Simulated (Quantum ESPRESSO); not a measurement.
**Run report: Au, band-structure run (part 1 of 2)**

System: Au (2 atoms in the cell).
Method: Kohn-Sham DFT of a periodic cell, PBE, PseudoDojo 0.4.1 SR PBE standard, no spin polarisation (Quantum ESPRESSO 7.5).

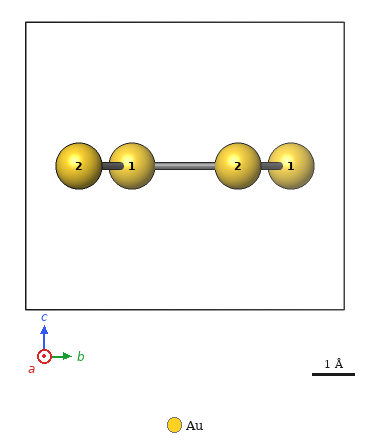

**Figure 1.** The structure (ball-and-stick view of the 1 × 2 repeat of the cell, with the vacuum cut short, along the a axis; atoms are numbered from 1 in the order of the input). An atom can appear more than once, as a periodic image.

**The input**
```
&CONTROL
  calculation = 'scf'
  prefix = 'pwscf'
  outdir = './tmp'
  pseudo_dir = './pseudo'
  tprnfor = .true.
  disk_io = 'low'
/
&SYSTEM
  ibrav = 0
  celldm(1) = 8
  nat = 2
  ntyp = 1
  ecutwfc = 76
  nbnd = 27
  occupations = 'smearing'
  smearing = 'fd'
  degauss = 0.00367493
/
&ELECTRONS
  conv_thr = 2d-09
  electron_maxstep = 150
  mixing_beta = 0.3
  mixing_mode = 'local-TF'
/
ATOMIC_SPECIES
Au   196.9666 Au.upf
CELL_PARAMETERS alat
  1.0569332701338   0.0000000000000   0.0000000000000
 -0.5284666350669   0.9153313673003   0.0000000000000
  0.0000000000000   0.0000000000000   5.6219352207617
ATOMIC_POSITIONS crystal
Au     0.3333300000    0.6666700000    0.2941200000
Au     0.6666700000    0.3333300000    0.2941200000
K_POINTS automatic
7 7 1 0 0 0
```

**File pp_density.in**
```
&INPUTPP
  prefix = 'pwscf'
  outdir = './tmp'
  filplot = 'density.dat'
  plot_num = 0
/
&PLOT
  nfile = 1
  filepp(1) = 'density.dat'
  iflag = 3
  output_format = 6
  fileout = 'density.cube'
/
```

**File pp_potential.in**
```
&INPUTPP
  prefix = 'pwscf'
  outdir = './tmp'
  filplot = 'potential.dat'
  plot_num = 11
/
&PLOT
  nfile = 1
  filepp(1) = 'potential.dat'
  iflag = 3
  output_format = 6
  fileout = 'potential.cube'
/
```

**File pp_elf.in**
```
&INPUTPP
  prefix = 'pwscf'
  outdir = './tmp'
  filplot = 'elf.dat'
  plot_num = 8
/
&PLOT
  nfile = 1
  filepp(1) = 'elf.dat'
  iflag = 3
  output_format = 6
  fileout = 'elf.cube'
/
```

**File bands.in**
```
&CONTROL
  calculation = 'bands'
  prefix = 'pwscf'
  outdir = './tmp'
  pseudo_dir = './pseudo'
  disk_io = 'low'
  verbosity = 'high'
/
&SYSTEM
  ibrav = 0
  celldm(1) = 8
  nat = 2
  ntyp = 1
  ecutwfc = 76
  nbnd = 27
  occupations = 'smearing'
  smearing = 'fd'
  degauss = 0.00367493
/
&ELECTRONS
  conv_thr = 1d-06
  electron_maxstep = 150
  mixing_beta = 0.3
  mixing_mode = 'local-TF'
  diago_david_ndim = 4
/
ATOMIC_SPECIES
Au   196.9666 Au.upf
CELL_PARAMETERS alat
  1.0569332701338   0.0000000000000   0.0000000000000
 -0.5284666350669   0.9153313673003   0.0000000000000
  0.0000000000000   0.0000000000000   5.6219352207617
ATOMIC_POSITIONS crystal
Au     0.3333300000    0.6666700000    0.2941200000
Au     0.6666700000    0.3333300000    0.2941200000
K_POINTS crystal
36
 0.0000000000  0.0000000000  0.0000000000 1
 0.0416666667  0.0000000000  0.0000000000 1
 0.0833333333  0.0000000000  0.0000000000 1
 0.1250000000  0.0000000000  0.0000000000 1
 0.1666666667  0.0000000000  0.0000000000 1
 0.2083333333  0.0000000000  0.0000000000 1
 0.2500000000  0.0000000000  0.0000000000 1
 0.2916666667  0.0000000000  0.0000000000 1
 0.3333333333  0.0000000000  0.0000000000 1
 0.3750000000  0.0000000000  0.0000000000 1
 0.4166666667  0.0000000000  0.0000000000 1
 0.4583333333  0.0000000000  0.0000000000 1
 0.5000000000  0.0000000000  0.0000000000 1
 0.4761904762  0.0476190476  0.0000000000 1
 0.4523809524  0.0952380952  0.0000000000 1
 0.4285714286  0.1428571429  0.0000000000 1
 0.4047619048  0.1904761905  0.0000000000 1
 0.3809523810  0.2380952381  0.0000000000 1
 0.3571428571  0.2857142857  0.0000000000 1
 0.3333333333  0.3333333333  0.0000000000 1
 0.3125000000  0.3125000000  0.0000000000 1
 0.2916666667  0.2916666667  0.0000000000 1
 0.2708333333  0.2708333333  0.0000000000 1
 0.2500000000  0.2500000000  0.0000000000 1
 0.2291666667  0.2291666667  0.0000000000 1
 0.2083333333  0.2083333333  0.0000000000 1
 0.1875000000  0.1875000000  0.0000000000 1
 0.1666666667  0.1666666667  0.0000000000 1
 0.1458333333  0.1458333333  0.0000000000 1
 0.1250000000  0.1250000000  0.0000000000 1
 0.1041666667  0.1041666667  0.0000000000 1
 0.0833333333  0.0833333333  0.0000000000 1
 0.0625000000  0.0625000000  0.0000000000 1
 0.0416666667  0.0416666667  0.0000000000 1
 0.0208333333  0.0208333333  0.0000000000 1
 0.0000000000  0.0000000000  0.0000000000 1
```

Hardware: 2 threads of Arm Neoverse V1, 24 GiB of memory available, shared host.

Launched with:
```bash
OMP_NUM_THREADS=1 mpirun -n 2 pw.x -nk 2 -in pw.in > pw.out
OMP_NUM_THREADS=1 mpirun -n 1 pp.x -in pp_density.in > pp_density.out
OMP_NUM_THREADS=1 mpirun -n 1 pp.x -in pp_potential.in > pp_potential.out
OMP_NUM_THREADS=1 mpirun -n 1 pp.x -in pp_elf.in > pp_elf.out
OMP_NUM_THREADS=1 mpirun -n 2 pw.x -nk 2 -in bands.in > bands.out
```

**Log**
```
This program is part of the open-source Quantum ESPRESSO suite
     for quantum simulation of materials; please cite
         "P. Giannozzi et al., J. Phys.:Condens. Matter 21 395502 (2009);
         "P. Giannozzi et al., J. Phys.:Condens. Matter 29 465901 (2017);
         "P. Giannozzi et al., J. Chem. Phys. 152 154105 (2020);
          URL
     in publications or presentations arising from this work. More details at

     Message from routine setup:
     using ibrav=0 with symmetry is DISCOURAGED, use correct ibrav instead

     K-points division:     npool     =       2
     Subspace diagonalization in iterative solution of the eigenvalue problem:
     a serial algorithm will be used

     G-vector sticks info
     --------------------
     sticks:   dense  smooth     PW     G-vecs:    dense   smooth      PW
     Sum        1507    1507    421               249423   249423   36227

     Using Slab Decomposition

     bravais-lattice index     =            0
     lattice parameter (alat)  =       8.0000  a.u.
     unit-cell volume          =    2784.7211 (a.u.)^3
     number of atoms/cell      =            2
     number of atomic types    =            1
     number of electrons       =        38.00
     number of Kohn-Sham states=           27
     kinetic-energy cutoff     =      76.0000  Ry
     charge density cutoff     =     304.0000  Ry
     scf convergence threshold =      2.0E-09
     mixing beta               =       0.3000
     number of iterations used =            8  local-TF  mixing
     Exchange-correlation= PBE
                           (   1   4   3   4   0   0   0)

     celldm(1)=   8.000000  celldm(2)=   0.000000  celldm(3)=   0.000000
     celldm(4)=   0.000000  celldm(5)=   0.000000  celldm(6)=   0.000000

     crystal axes: (cart. coord. in units of alat)
               a(1) = (   1.056933   0.000000   0.000000 )
               a(2) = (  -0.528467   0.915331   0.000000 )
               a(3) = (   0.000000   0.000000   5.621935 )

     reciprocal axes: (cart. coord. in units 2 pi/alat)
               b(1) = (  0.946134  0.546250 -0.000000 )
               b(2) = (  0.000000  1.092501  0.000000 )
               b(3) = (  0.000000 -0.000000  0.177875 )

     PseudoPot. # 1 for Au read from file:
     Au.upf
     Pseudo is Norm-conserving + core correction, Zval = 19.0
     Generated using ONCVPSP code by D. R. Hamann
     Using radial grid of 1356 points,  7 beta functions with:
                l(1) =   0
                l(2) =   0
                l(3) =   1
                l(4) =   1
                l(5) =   2
                l(6) =   2
                l(7) =   3

     atomic species   valence    mass     pseudopotential
     Au               19.00   196.96660     Au( 1.00)

      4 Sym. Ops. (no inversion) found

   Cartesian axes

     site n.     atom                  positions (alat units)
         1        Au     tau(   1) = (  -0.0000053   0.6102240   1.6535236  )
         2        Au     tau(   2) = (   0.5284719   0.3051074   1.6535236  )

     number of k points=    16  Fermi-Dirac smearing, width (Ry)=  0.0037
                       cart. coord. in units 2pi/alat
        k(    1) = (   0.0000000   0.0000000   0.0000000), wk =   0.0408163
        k(    2) = (   0.0000000   0.1560715   0.0000000), wk =   0.1632653
        k(    3) = (   0.0000000   0.3121430   0.0000000), wk =   0.1632653
        k(    4) = (   0.0000000   0.4682145   0.0000000), wk =   0.1632653
        k(    5) = (   0.1351619   0.2341073   0.0000000), wk =   0.0816327
        k(    6) = (   0.1351619   0.3901788   0.0000000), wk =   0.1632653
        k(    7) = (   0.1351619   0.5462503   0.0000000), wk =   0.1632653
        k(    8) = (   0.2703239   0.4682145   0.0000000), wk =   0.0816327
        k(    9) = (  -0.1351619   0.0780358   0.0000000), wk =   0.0816327
        k(   10) = (  -0.2703239   0.1560715   0.0000000), wk =   0.0816327
        k(   11) = (  -0.4054858   0.2341073   0.0000000), wk =   0.0816327
        k(   12) = (  -0.1351619   0.2341073   0.0000000), wk =   0.1632653
        k(   13) = (  -0.2703239   0.3121430   0.0000000), wk =   0.1632653
        k(   14) = (   0.4054858   0.0780358   0.0000000), wk =   0.1632653
        k(   15) = (  -0.4054858   0.3901788   0.0000000), wk =   0.0816327
        k(   16) = (  -0.2703239   0.4682145   0.0000000), wk =   0.1632653

     Dense  grid:   249423 G-vectors     FFT dimensions: (  48,  48, 250)

     Initial potential from superposition of free atoms

     starting charge      37.9998, renormalised to      38.0000

     negative rho (up, down):  1.094E-05 0.000E+00
     Starting wfcs are   20 randomized atomic wfcs +    7 random wfcs

     Self-consistent Calculation

     iteration #  1     ecut=    76.00 Ry     beta= 0.30
     Davidson diagonalization with overlap
     ethr =  1.00E-02,  avg # of iterations =  9.7

     Threshold (ethr) on eigenvalues was too large:
     Diagonalizing with lowered threshold

     Davidson diagonalization with overlap
     ethr =  3.42E-04,  avg # of iterations =  2.4

     negative rho (up, down):  1.314E-03 0.000E+00

     total energy              =    -592.67595723 Ry
     estimated scf accuracy    <       0.13472344 Ry

     iteration #  2     ecut=    76.00 Ry     beta= 0.30
     Davidson diagonalization with overlap
     ethr =  3.55E-04,  avg # of iterations =  1.9

     negative rho (up, down):  8.143E-03 0.000E+00

     total energy              =    -592.65394455 Ry
     estimated scf accuracy    <       0.05930451 Ry

     iteration #  3     ecut=    76.00 Ry     beta= 0.30
     Davidson diagonalization with overlap
     ethr =  1.56E-04,  avg # of iterations =  3.1

     negative rho (up, down):  8.860E-03 0.000E+00

     total energy              =    -592.66426147 Ry
     estimated scf accuracy    <       0.00161939 Ry

     iteration #  4     ecut=    76.00 Ry     beta= 0.30
     Davidson diagonalization with overlap
     ethr =  4.26E-06,  avg # of iterations =  7.6

     negative rho (up, down):  1.057E-02 0.000E+00

     total energy              =    -592.66405429 Ry
     estimated scf accuracy    <       0.00080321 Ry

     iteration #  5     ecut=    76.00 Ry     beta= 0.30
     Davidson diagonalization with overlap
     ethr =  2.11E-06,  avg # of iterations =  3.2

     negative rho (up, down):  9.200E-03 0.000E+00

     total energy              =    -592.66404661 Ry
     estimated scf accuracy    <       0.00021208 Ry

     iteration #  6     ecut=    76.00 Ry     beta= 0.30
     Davidson diagonalization with overlap
     ethr =  5.58E-07,  avg # of iterations =  4.7

     negative rho (up, down):  8.417E-03 0.000E+00

     total energy              =    -592.66395391 Ry
     estimated scf accuracy    <       0.00025520 Ry

     iteration #  7     ecut=    76.00 Ry     beta= 0.30
     Davidson diagonalization with overlap
     ethr =  5.58E-07,  avg # of iterations =  5.2

     negative rho (up, down):  5.092E-03 0.000E+00

     total energy              =    -592.66390523 Ry
     estimated scf accuracy    <       0.00007091 Ry

     iteration #  8     ecut=    76.00 Ry     beta= 0.30
     Davidson diagonalization with overlap
     ethr =  1.87E-07,  avg # of iterations =  6.5

     negative rho (up, down):  3.981E-03 0.000E+00

     total energy              =    -592.66379481 Ry
     estimated scf accuracy    <       0.00022830 Ry

     iteration #  9     ecut=    76.00 Ry     beta= 0.30
     Davidson diagonalization with overlap
     ethr =  1.87E-07,  avg # of iterations =  6.4

     negative rho (up, down):  1.035E-03 0.000E+00

     total energy              =    -592.66380450 Ry
     estimated scf accuracy    <       0.00002012 Ry

     iteration # 10     ecut=    76.00 Ry     beta= 0.30
     Davidson diagonalization with overlap
     ethr =  5.29E-08,  avg # of iterations =  7.2

     negative rho (up, down):  6.061E-04 0.000E+00

     total energy              =    -592.66380987 Ry
     estimated scf accuracy    <       0.00001469 Ry

     iteration # 11     ecut=    76.00 Ry     beta= 0.30
     Davidson diagonalization with overlap
     ethr =  3.87E-08,  avg # of iterations =  4.6

     negative rho (up, down):  5.238E-05 0.000E+00

     total energy              =    -592.66381625 Ry
     estimated scf accuracy    <       0.00000078 Ry

     iteration # 12     ecut=    76.00 Ry     beta= 0.30
     Davidson diagonalization with overlap
     ethr =  2.04E-09,  avg # of iterations =  5.2

     negative rho (up, down):  2.625E-05 0.000E+00

     total energy              =    -592.66381643 Ry
     estimated scf accuracy    <       0.00000011 Ry

     iteration # 13     ecut=    76.00 Ry     beta= 0.30
     Davidson diagonalization with overlap
     ethr =  2.80E-10,  avg # of iterations =  2.0

     negative rho (up, down):  1.256E-05 0.000E+00

     total energy              =    -592.66381690 Ry
     estimated scf accuracy    <       0.00000003 Ry

     iteration # 14     ecut=    76.00 Ry     beta= 0.30
     Davidson diagonalization with overlap
     ethr =  8.82E-11,  avg # of iterations =  2.0

     negative rho (up, down):  8.715E-06 0.000E+00

     total energy              =    -592.66381687 Ry
     estimated scf accuracy    <          4.5E-09 Ry

     iteration # 15     ecut=    76.00 Ry     beta= 0.30
     Davidson diagonalization with overlap
     ethr =  1.19E-11,  avg # of iterations =  2.0

     negative rho (up, down):  9.335E-06 0.000E+00

     total energy              =    -592.66381674 Ry
     estimated scf accuracy    <          2.4E-09 Ry
```

Time and hardware: the PBE band structure behind this (2 atoms in its input) took 6 min (wall time) on 2 MPI ranks of Arm Neoverse V1. The machine was shared, so the time is rough.
